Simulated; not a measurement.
**BeSnP$_{2}$: molecular dynamics (part 1 of 2)**

BeSnP$_{2}$ (4 atoms in the cell), computed with DFT, PBEsol, plane waves, PAW, no spin polarisation.

The structure was built on a prototype by a generator; it need not be a known phase. The geometry comes from this level: r2SCAN. It belongs to a series of runs on one base structure; here: NVT, Langevin thermostat at 600 K.

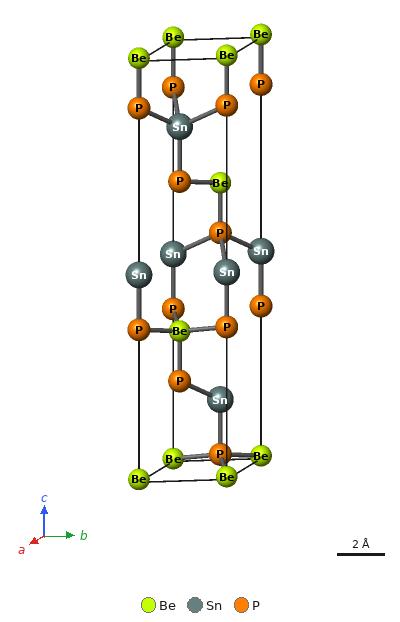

Fig. 1: The structure as given in the input (ball-and-stick view of the cell 3 times as large as that of the calculation, set on its symmetry axes, seen slightly off an axis). An atom can appear more than once, as a periodic image.

The input:
```yaml
crystal:
  lattice:
    - [1.9188530368, 1.1078503173, 6.3008352941]
    - [-1.9188530368, 1.1078503173, 6.3008352941]
    - [0.0, -2.2157006346, 6.3008352941]
  atoms:
    - { symbol: Be, position: [1.0068951668, 0.0068951668, 0.0068951668] }
    - { symbol: Sn, position: [0.492381148, 0.492381148, 0.492381148] }
    - { symbol: P, position: [0.3622689222, 0.3622689222, 0.3622689222] }
    - { symbol: P, position: [0.888454763, 0.888454763, 0.888454763] }
kpoints:
  mp_grid: { grid: [4, 4, 4] }
hamiltonian:
  xc: pbesol
scf:
  occupations: { method: fermi_dirac, width: 0.052 }
md:
  ensemble: nvt_langevin
  temperature: 600
  timestep: 2.0
  n_steps: 30
  initial_velocities: maxwell_boltzmann
  seed: 9921
```

Command:
```bash
dft run input.yaml --threads 4 --pin off --max-ram 3686MiB --backend cpu --events-out ev --progress --plain --runs-dir out
```

Output:
```
Warning: md: disabling space-group detection — thermal motion breaks the input geometry's symmetry, so no spatial operation reduces the k-mesh or symmetrises the density; time reversal is kept, so that k and −k are solved as one point where they differ and the mesh holds both, and exact exchange and, on two spinor components, a DFT+U term hold to it where the run has them: on two components no moment then forms, and a state that bears one, which a typed moment (crystal.atoms[].spin; refused beside efield: under a hybrid functional) reaches, can lie lower, under hf by electronvolts; crystal.symmetry.detect: false (a key that needs symmetry detection or time reversal refuses this as the deck is read) with time_reversal: false beside it drops time reversal too
basis.fft_grid_basis auto: the FFT boxes are laid along the combinations [[1, 0, -1], [0, 1, -1], [0, 0, 1]] of the cell's own vectors, 3.838, 3.838 and 6.679 Å long. The dense box has 27×27×45 points. Along the cell's own vectors, as sized, it would have 45×45×45, 2.78 times as many. Of the 6 symmetry operations that the crystal satisfies within crystal.symmetry.tolerance (time reversal apart; of a slab, those that keep its plane) the dense box along the cell's own vectors carries 6, and the one as laid loses 4 of those. basis.fft_grid_basis: typed keeps the cell's own vectors: state it where this run's energies or levels are differenced outside the engine with another run's, or held beside a run that keeps those vectors.
Engine: dft, aarch64-unknown-linux-gnu
Pseudopotentials: kind: paw
Pseudopotential: Be, paw, valence charge 2, recommended cutoff 420 eV (normal), Be.paw
Pseudopotential: Sn, paw, valence charge 14, recommended cutoff 420 eV (normal), Sn.paw
Pseudopotential: P, paw, valence charge 5, recommended cutoff 420 eV (normal), P.paw
Functional definition: PBEsol
  exchange = pbesol_x
  correlation = pbesol_c
Crystal: 4 atoms, lattice volume = 80.366 Å³
Basis set: ecut = 420 eV, 1545 PW (Γ), FFT grids on a1−a3, a2−a3, a3, exchange–correlation on 54×54×90 points (8 copies of the dense FFT grid, shifted against one another)
Bands: 17, of which v1, the nominal top of the filled ones, is band 13 counted from 1 (12 counted from 0)
Symmetry: 1 space group operations
k-points: 36 of 64 (time reversal used)
Non-local potential: Be, projectors of the file, l = 0: 2, l = 1: 2, l = 2: 1
Non-local potential: Sn, projectors of the file, l = 0: 2, l = 1: 2, l = 2: 2, l = 3: 2
Non-local potential: P, projectors of the file, l = 0: 2, l = 1: 2, l = 2: 2
PAW form: soft (Blöchl's): semilocal exchange-correlation on the pseudo side does not see the compensation charge
PAW frozen core: Be, regenerated for the run's functional, and the local potential with it (the file was generated under x = pbe(κ = 0.804, μ = 0.2195149727645171), c = pbe(β = 0.06672455060314922))
PAW frozen core: Sn, regenerated for the run's functional, and the local potential with it (the file was generated under x = pbe(κ = 0.804, μ = 0.2195149727645171), c = pbe(β = 0.06672455060314922))
PAW frozen core: P, regenerated for the run's functional, and the local potential with it (the file was generated under x = pbe(κ = 0.804, μ = 0.2195149727645171), c = pbe(β = 0.06672455060314922))
PAW one-centre angular grid: Be, 110 points (default); XC on 64 Gauss nodes
PAW one-centre angular grid: Sn, 590 points (default); XC on 64 Gauss nodes
PAW one-centre angular grid: P, 110 points (default); XC on 64 Gauss nodes
Initial density: superposition of atomic densities (neutral atoms: chi_scale 0, normalization atom), corrected by the library's trained network
Initial wavefunctions: pseudopotential atomic-orbital guess
Functional: x = pbesol(κ = 0.804, μ = 0.12345679012345678), c = pbesol(β = 0.046)
SCF iter   1: F=—  HF=-7520.623343 eV  |F-HF|=—  |Δ(HF+E_count)|=         —  Δρ=3.06e-3  dr2=1.47e-2  ethr=1.77e-3  ⟨swp⟩=7.4  Hψ=3895  notcnv=0
preconditioner: auto → none  [insulator: Δε(μ)=0.412 eV  Ē_g=8.338 eV  σ=0.052 eV  W_gap=0.96  n_scr=16 (ndim 8)  ℏωp=16.6 eV  f_vac=0.000  D(μ)=0.05/eV (n_scr^D=0)  ε∞_Penn≈4.9]
SCF iter   2: F=—  HF=-7520.619551 eV  |F-HF|=—  |Δ(HF+E_count)|=   3.79e-3  Δρ=1.56e-3  dr2=4.87e-3  ethr=5.64e-5  ⟨swp⟩=3.6  Hψ=1654  notcnv=0
SCF iter   3: F=—  HF=-7520.618589 eV  |F-HF|=—  |Δ(HF+E_count)|=   9.62e-4  Δρ=7.90e-4  dr2=5.71e-4  ethr=1.87e-5  ⟨swp⟩=2.2  Hψ=869  notcnv=0
SCF iter   4: F=—  HF=-7520.618566 eV  |F-HF|=—  |Δ(HF+E_count)|=   2.36e-5  Δρ=2.30e-4  dr2=4.35e-5  ethr=2.20e-6  ⟨swp⟩=3.0  Hψ=1142  notcnv=0
SCF iter   5: F=—  HF=-7520.618541 eV  |F-HF|=—  |Δ(HF+E_count)|=   2.50e-5  Δρ=6.75e-5  dr2=2.82e-6  ethr=1.67e-7  ⟨swp⟩=2.2  Hψ=845  notcnv=0
SCF iter   6: F=—  HF=-7520.618542 eV  |F-HF|=—  |Δ(HF+E_count)|=   1.20e-6  Δρ=1.09e-5  dr2=7.53e-8  ethr=1.09e-8  ⟨swp⟩=2.6  Hψ=970  notcnv=0
SCF iter   7: F=-7520.618542 eV  HF=-7520.618542 eV  |F-HF|=2.66e-10  |Δ(HF+E_count)|=   5.74e-8  Δρ=1.74e-6  dr2=2.64e-9  ethr=1.54e-11  ⟨swp⟩=4.0  Hψ=3031  notcnv=0
SCF 1 converged in 7 iterations: F = -7520.618542 eV  dr2 = 2.64e-9
  greatest PAW one-centre occupation: 0.991 electrons in one spin orbital (limit 2), on the Sn atom at site 1 (counted from 0), in its partial waves of l = 2
md step     0: t =     0.00 fs  T =   450.0 K  F+E_penalty+E_count = -7520.61854176 eV  E_kin = 0.232668 eV  (7 SCF iters)
Initial density: handed on by an earlier stage of this run
Initial wavefunctions: those handed on with the density
iter 1 solved again at ethr=4.38e-6 eV; its pass at ethr=3.10e-3 eV (dr2=1.14e-3 eV) is discarded
SCF iter   1: F=—  HF=-7520.614059 eV  |F-HF|=—  |Δ(HF+E_count)|=         —  Δρ=1.21e-3  dr2=1.09e-3  ethr=4.38e-6  ⟨swp⟩=2.4  Hψ=4626  notcnv=0
preconditioner: auto → none  [insulator: Δε(μ)=0.367 eV  Ē_g=8.351 eV  σ=0.052 eV  W_gap=0.94  n_scr=16 (ndim 8)  ℏωp=16.6 eV  f_vac=0.000  D(μ)=0.06/eV (n_scr^D=0)  ε∞_Penn≈4.9]
SCF iter   2: F=—  HF=-7520.613781 eV  |F-HF|=—  |Δ(HF+E_count)|=   2.77e-4  Δρ=4.88e-4  dr2=1.48e-4  ethr=4.20e-6  ⟨swp⟩=2.3  Hψ=804  notcnv=0
SCF iter   3: F=—  HF=-7520.613787 eV  |F-HF|=—  |Δ(HF+E_count)|=   5.75e-6  Δρ=1.68e-4  dr2=7.11e-5  ethr=5.68e-7  ⟨swp⟩=2.0  Hψ=844  notcnv=0
SCF iter   4: F=—  HF=-7520.613747 eV  |F-HF|=—  |Δ(HF+E_count)|=   4.04e-5  Δρ=6.77e-5  dr2=4.22e-6  ethr=2.74e-7  ⟨swp⟩=2.0  Hψ=774  notcnv=0
SCF iter   5: F=—  HF=-7520.613747 eV  |F-HF|=—  |Δ(HF+E_count)|=   5.59e-7  Δρ=1.68e-5  dr2=1.21e-7  ethr=1.62e-8  ⟨swp⟩=2.9  Hψ=1143  notcnv=0
SCF iter   6: F=—  HF=-7520.613747 eV  |F-HF|=—  |Δ(HF+E_count)|=   1.98e-7  Δρ=3.97e-6  dr2=9.12e-9  ethr=4.67e-10  ⟨swp⟩=2.4  Hψ=1083  notcnv=0
SCF iter   7: F=-7520.613747 eV  HF=-7520.613747 eV  |F-HF|=1.41e-10  |Δ(HF+E_count)|=   1.77e-9  Δρ=8.41e-7  dr2=2.87e-10  ethr=1.54e-11  ⟨swp⟩=5.8  Hψ=2395  notcnv=0
SCF 2 converged in 7 iterations: F = -7520.613747 eV  dr2 = 2.87e-10
md step     1: t =     2.00 fs  T =   580.5 K  F+E_penalty+E_count = -7520.61374743 eV  E_kin = 0.300142 eV  (7 SCF iters)
[... from here on the SCF iterations and repeated set-up lines of each step are left out, up to the last step ...]
SCF 3 converged in 7 iterations: F = -7520.602010 eV  dr2 = 2.82e-10
md step     2: t =     4.00 fs  T =   591.2 K  F+E_penalty+E_count = -7520.60201010 eV  E_kin = 0.305687 eV  (7 SCF iters)
SCF 4 converged in 7 iterations: F = -7520.585005 eV  dr2 = 1.76e-10
md step     3: t =     6.00 fs  T =   539.3 K  F+E_penalty+E_count = -7520.58500455 eV  E_kin = 0.278821 eV  (7 SCF iters)
SCF 5 converged in 7 iterations: F = -7520.566089 eV  dr2 = 2.91e-10
md step     4: t =     8.00 fs  T =   450.8 K  F+E_penalty+E_count = -7520.56608910 eV  E_kin = 0.233057 eV  (7 SCF iters)
SCF 6 converged in 5 iterations: F = -7520.547787 eV  dr2 = 3.09e-10
md step     5: t =    10.00 fs  T =   438.0 K  F+E_penalty+E_count = -7520.54778743 eV  E_kin = 0.226445 eV  (5 SCF iters)
SCF 7 converged in 5 iterations: F = -7520.532766 eV  dr2 = 1.45e-10
md step     6: t =    12.00 fs  T =   406.6 K  F+E_penalty+E_count = -7520.53276644 eV  E_kin = 0.210223 eV  (5 SCF iters)
SCF 8 converged in 4 iterations: F = -7520.524389 eV  dr2 = 3.73e-9
md step     7: t =    14.00 fs  T =   259.0 K  F+E_penalty+E_count = -7520.52438890 eV  E_kin = 0.133902 eV  (4 SCF iters)
SCF 9 converged in 4 iterations: F = -7520.522816 eV  dr2 = 2.05e-9
md step     8: t =    16.00 fs  T =   261.9 K  F+E_penalty+E_count = -7520.52281580 eV  E_kin = 0.135393 eV  (4 SCF iters)
SCF 10 converged in 5 iterations: F = -7520.526398 eV  dr2 = 5.41e-10
md step     9: t =    18.00 fs  T =   333.8 K  F+E_penalty+E_count = -7520.52639767 eV  E_kin = 0.172565 eV  (5 SCF iters)
SCF 11 converged in 6 iterations: F = -7520.533526 eV  dr2 = 3.71e-9
md step    10: t =    20.00 fs  T =   335.8 K  F+E_penalty+E_count = -7520.53352561 eV  E_kin = 0.173617 eV  (6 SCF iters)
SCF 12 converged in 4 iterations: F = -7520.541816 eV  dr2 = 1.78e-9
md step    11: t =    22.00 fs  T =   359.6 K  F+E_penalty+E_count = -7520.54181621 eV  E_kin = 0.185931 eV  (4 SCF iters)
SCF 13 converged in 4 iterations: F = -7520.550523 eV  dr2 = 1.21e-9
md step    12: t =    24.00 fs  T =   372.1 K  F+E_penalty+E_count = -7520.55052309 eV  E_kin = 0.192369 eV  (4 SCF iters)
SCF 14 converged in 4 iterations: F = -7520.557398 eV  dr2 = 6.26e-10
md step    13: t =    26.00 fs  T =   382.2 K  F+E_penalty+E_count = -7520.55739776 eV  E_kin = 0.197623 eV  (4 SCF iters)
SCF 15 converged in 4 iterations: F = -7520.560128 eV  dr2 = 1.43e-9
md step    14: t =    28.00 fs  T =   430.6 K  F+E_penalty+E_count = -7520.56012780 eV  E_kin = 0.222638 eV  (4 SCF iters)
SCF 16 converged in 4 iterations: F = -7520.559947 eV  dr2 = 2.99e-9
md step    15: t =    30.00 fs  T =   409.5 K  F+E_penalty+E_count = -7520.55994666 eV  E_kin = 0.211707 eV  (4 SCF iters)
SCF 17 converged in 4 iterations: F = -7520.555325 eV  dr2 = 1.54e-9
md step    16: t =    32.00 fs  T =   429.1 K  F+E_penalty+E_count = -7520.55532455 eV  E_kin = 0.221845 eV  (4 SCF iters)
SCF 18 converged in 5 iterations: F = -7520.541775 eV  dr2 = 1.55e-10
md step    17: t =    34.00 fs  T =   461.2 K  F+E_penalty+E_count = -7520.54177514 eV  E_kin = 0.238443 eV  (5 SCF iters)
SCF 19 converged in 4 iterations: F = -7520.523273 eV  dr2 = 1.35e-9
md step    18: t =    36.00 fs  T =   336.5 K  F+E_penalty+E_count = -7520.52327284 eV  E_kin = 0.173995 eV  (4 SCF iters)
SCF 20 converged in 4 iterations: F = -7520.509070 eV  dr2 = 3.65e-9
md step    19: t =    38.00 fs  T =   227.4 K  F+E_penalty+E_count = -7520.50907034 eV  E_kin = 0.117563 eV  (4 SCF iters)
SCF 21 converged in 6 iterations: F = -7520.496969 eV  dr2 = 1.58e-9
md step    20: t =    40.00 fs  T =   191.2 K  F+E_penalty+E_count = -7520.49696859 eV  E_kin = 0.098878 eV  (6 SCF iters)
SCF 22 converged in 5 iterations: F = -7520.486731 eV  dr2 = 1.83e-9
md step    21: t =    42.00 fs  T =   155.7 K  F+E_penalty+E_count = -7520.48673107 eV  E_kin = 0.080514 eV  (5 SCF iters)
SCF 23 converged in 6 iterations: F = -7520.481514 eV  dr2 = 9.37e-10
md step    22: t =    44.00 fs  T =   194.4 K  F+E_penalty+E_count = -7520.48151396 eV  E_kin = 0.100510 eV  (6 SCF iters)
SCF 24 converged in 5 iterations: F = -7520.482278 eV  dr2 = 2.35e-9
md step    23: t =    46.00 fs  T =   190.8 K  F+E_penalty+E_count = -7520.48227787 eV  E_kin = 0.098634 eV  (5 SCF iters)
SCF 25 converged in 5 iterations: F = -7520.487630 eV  dr2 = 5.33e-10
md step    24: t =    48.00 fs  T =   193.9 K  F+E_penalty+E_count = -7520.48762970 eV  E_kin = 0.100263 eV  (5 SCF iters)
SCF 26 converged in 5 iterations: F = -7520.492944 eV  dr2 = 1.64e-9
md step    25: t =    50.00 fs  T =   269.7 K  F+E_penalty+E_count = -7520.49294390 eV  E_kin = 0.139423 eV  (5 SCF iters)
SCF 27 converged in 5 iterations: F = -7520.493617 eV  dr2 = 3.41e-10
md step    26: t =    52.00 fs  T =   289.6 K  F+E_penalty+E_count = -7520.49361657 eV  E_kin = 0.149731 eV  (5 SCF iters)
SCF 28 converged in 5 iterations: F = -7520.491737 eV  dr2 = 3.38e-9
md step    27: t =    54.00 fs  T =   325.1 K  F+E_penalty+E_count = -7520.49173746 eV  E_kin = 0.168092 eV  (5 SCF iters)
SCF 29 converged in 5 iterations: F = -7520.490300 eV  dr2 = 1.51e-9
md step    28: t =    56.00 fs  T =   327.1 K  F+E_penalty+E_count = -7520.49030002 eV  E_kin = 0.169139 eV  (5 SCF iters)
SCF 30 converged in 5 iterations: F = -7520.488407 eV  dr2 = 1.53e-9
md step    29: t =    58.00 fs  T =   276.6 K  F+E_penalty+E_count = -7520.48840695 eV  E_kin = 0.143014 eV  (5 SCF iters)
iter 1 solved again at ethr=1.88e-6 eV; its pass at ethr=3.10e-3 eV (dr2=4.90e-4 eV) is discarded
SCF iter   1: F=—  HF=-7520.487004 eV  |F-HF|=—  |Δ(HF+E_count)|=         —  Δρ=8.25e-4  dr2=6.38e-4  ethr=1.88e-6  ⟨swp⟩=3.9  Hψ=5064  notcnv=0
preconditioner: auto → none  [insulator: Δε(μ)=0.153 eV  Ē_g=8.213 eV  σ=0.052 eV  W_gap=0.63  n_scr=16 (ndim 8)  ℏωp=16.6 eV  f_vac=0.000  D(μ)=0.20/eV (n_scr^D=0)  ε∞_Penn≈5.1]
SCF iter   2: F=—  HF=-7520.486864 eV  |F-HF|=—  |Δ(HF+E_count)|=   1.40e-4  Δρ=3.38e-4  dr2=1.43e-4  ethr=1.88e-6  ⟨swp⟩=2.0  Hψ=814  notcnv=0
SCF iter   3: F=—  HF=-7520.486848 eV  |F-HF|=—  |Δ(HF+E_count)|=   1.57e-5  Δρ=1.77e-4  dr2=4.43e-5  ethr=5.49e-7  ⟨swp⟩=2.0  Hψ=790  notcnv=0
SCF iter   4: F=—  HF=-7520.486836 eV  |F-HF|=—  |Δ(HF+E_count)|=   1.21e-5  Δρ=4.88e-5  dr2=1.18e-6  ethr=1.70e-7  ⟨swp⟩=2.0  Hψ=771  notcnv=0
SCF iter   5: F=—  HF=-7520.486836 eV  |F-HF|=—  |Δ(HF+E_count)|=   3.36e-7  Δρ=7.01e-6  dr2=2.60e-8  ethr=4.54e-9  ⟨swp⟩=2.4  Hψ=949  notcnv=0
SCF iter   6: F=-7520.486836 eV  HF=-7520.486836 eV  |F-HF|=4.55e-11  |Δ(HF+E_count)|=   6.57e-9  Δρ=1.68e-6  dr2=1.48e-9  ethr=1.54e-11  ⟨swp⟩=6.0  Hψ=2585  notcnv=0
SCF 31 converged in 6 iterations: F = -7520.486836 eV  dr2 = 1.48e-9
md step    30: t =    60.00 fs  T =   259.3 K  F+E_penalty+E_count = -7520.48683628 eV  E_kin = 0.134088 eV  (6 SCF iters)
```

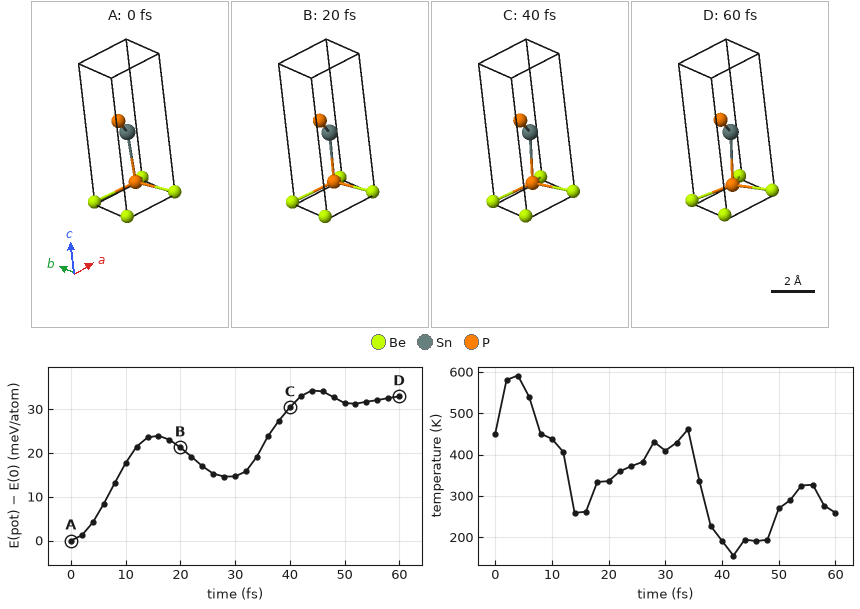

Fig. 2: Frames of the molecular dynamics (ball-and-stick, reduced simulation cell, seen slightly off an axis) above the curves, on which the letters mark them. The trajectory kept here has 31 frames over 60 fs. The temperature starts at 450 K, ranges from 156 to 591 K and averages 284 K over the second half. The potential energy ends 32.9 meV/atom above its first value. With the common drift removed, the root-mean-square displacement is 0.16 Å.

```
SCF converged after 6 iterations
Free energy (F): -7520.486836 eV
Harris-Foulkes:  -7520.486836 eV  (|F-HF|=4.55e-11)
Internal energy: -7520.484966 eV  (E = F + TS)
E sigma→0 (E₀):  -7520.485901 eV
Entropy (-TS):   -0.001870 eV (-0.467 meV/atom)
Fermi energy:    7.254116 eV
--- Per-component energies (eV) ---
  E_band       = -111.847358
  E_kinetic    = 345.100641
  E_local      = -1431.908750  (includes V_loc(G=0)·N_el)
  E_nonlocal   = 43.058329
  E_hartree    = 772.130286
  E_xc         = -518.544901
  E_vxc        = -236.377394  (∫ρ·V_xc dr)
  E_paw        = -5233.491658  (= ΣΔE_a)
  E_vpaw       = -375.980460  (= ΣTr[D̂ρ^β])
  E_aug_tail   = 0.000005  (compensation charges beyond the density's cutoff)
  E_ewald      = -1497.215482
  E_core_change = 0.386563  (= ΣΔE_core)
  E_smearing   = -0.001870  (= −TS)
  E_closure    = -0.000000  (closes the sum)
  Σ components = -7520.486836   (vs F -7520.486836, Δ=0.00e0)
--- Forces (eV/Å), atoms counted from 1 ---
  atom   1  Be     0.13426984    -0.47106193    -0.66254523
  atom   2  Sn    -0.35805872    -0.33589683    -0.01277583
  atom   3  P     -0.12728002     0.71407022     0.80360926
  atom   4  P      0.35107185     0.09287251    -0.12828000
  max |Σ_I F_I| component: 1.60e-5 eV/Å
--- MD trajectory: 30 steps, t = 0.0 → 60.0 fs ---
  final state: T = 259.3 K   F+E_penalty+E_count = -7520.48683628 eV   E_kin = 0.134088 eV
```

Time and hardware: the PBEsol dynamics run behind this (4 atoms in its input) needed 33 s (wall time) on 4 threads of Arm Neoverse V1, with a peak memory of 0.44 GiB. The host was shared, so the time is rough. The program was a development build.
